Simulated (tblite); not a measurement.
## Frequency calculation, with input and output: Si$_{2}$PH$_{3}$F$_{4}$

The run: frequency calculation of Si$_{2}$PH$_{3}$F$_{4}$. Method and program: GFN2-xTB harmonic vibrations, gas phase (tblite 0.8.0).

It belongs to a series of runs on one base structure; here: H on Si replaced by F.

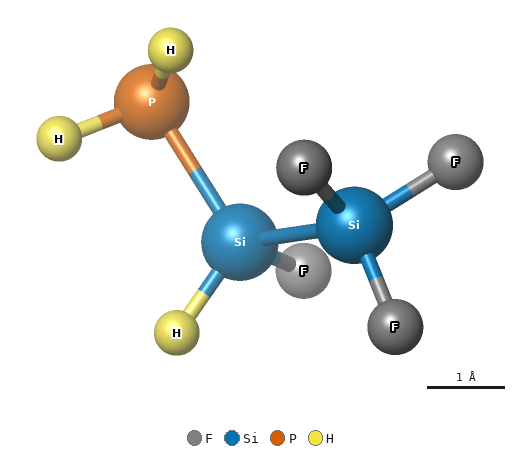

The structure as given in the input (ball-and-stick view, seen at a tilt).

## Input file
```
{"job": {"kind": "ir", "xc": "GFN2-xTB", "basis": "xTB"}, "charge": 0, "multiplicity": 1}
F      0.316871    -2.294123    -0.097922
Si     0.452629    -0.717850    -0.419805
P      2.174019    -0.010504     0.836583
Si    -1.572520     0.228094     0.024687
F     -2.332026    -0.142219     1.369054
F     -1.436701     1.810643     0.133908
F     -2.704085     0.051496    -1.074317
H      0.726871    -0.721886    -1.858641
H      1.562106     1.161071     1.268089
H      2.821718     0.639932    -0.204163
```

The first line tells a small driver script what to run in tblite; the rest is the geometry in Å.

Run on 1 CPU thread, shared host.

Launched with:
```bash
OMP_NUM_THREADS=1 python <driver script> task.json out
```

## What the program printed
```
mode    cm-1     km/mol
  1     -73.7     12.19
  2       9.9      0.57
  3      72.6      3.88
  4      97.3      7.18
  5     133.9      0.30
  6     167.1      4.72
  7     187.9     16.58
  8     228.2     16.14
  9     234.2     16.88
 10     264.8    138.53
 11     429.6     56.52
 12     526.8      2.16
 13     605.5    241.81
 14     654.4     93.49
 15     694.2      2.49
 16     730.1     87.88
 17     803.8    197.07
 18     861.5    114.74
 19     902.7    276.72
 20     910.5    215.65
 21    1132.5      8.88
 22    2239.7    186.56
 23    2271.3     86.52
 24    2348.9    144.15
```

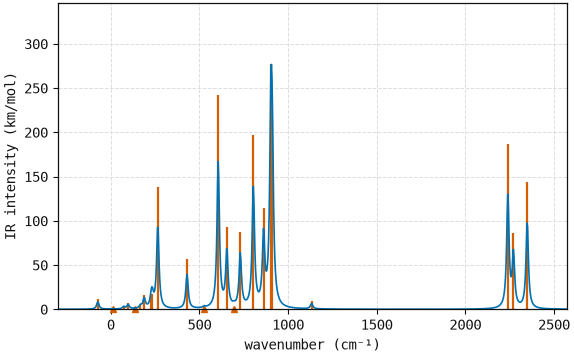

Harmonic infrared spectrum, unscaled: sticks (degenerate modes added up, dark ones marked on the axis) with a Lorentzian envelope of 16 cm⁻¹ full width, scaled to the tallest stick; imaginary modes are drawn at negative wavenumbers. 24 modes from 74i to 2349 cm⁻¹, 1 imaginary beyond 8i (74i cm⁻¹): not a clean minimum; so soft a mode can be a shallow saddle, an incomplete relaxation or noise of the force constants. The strongest line is at 903 cm⁻¹ (277 km/mol).

## Key numbers

```tsv
quantity	value
outcome	converged
total energy	−726.0035 eV
zero-point energy	23.5980 kcal/mol
wall time	0.61 s
peak memory	0.18 GiB
```

Hardware used: one thread of Intel Xeon at 2.7 GHz. The machine was shared with other jobs.
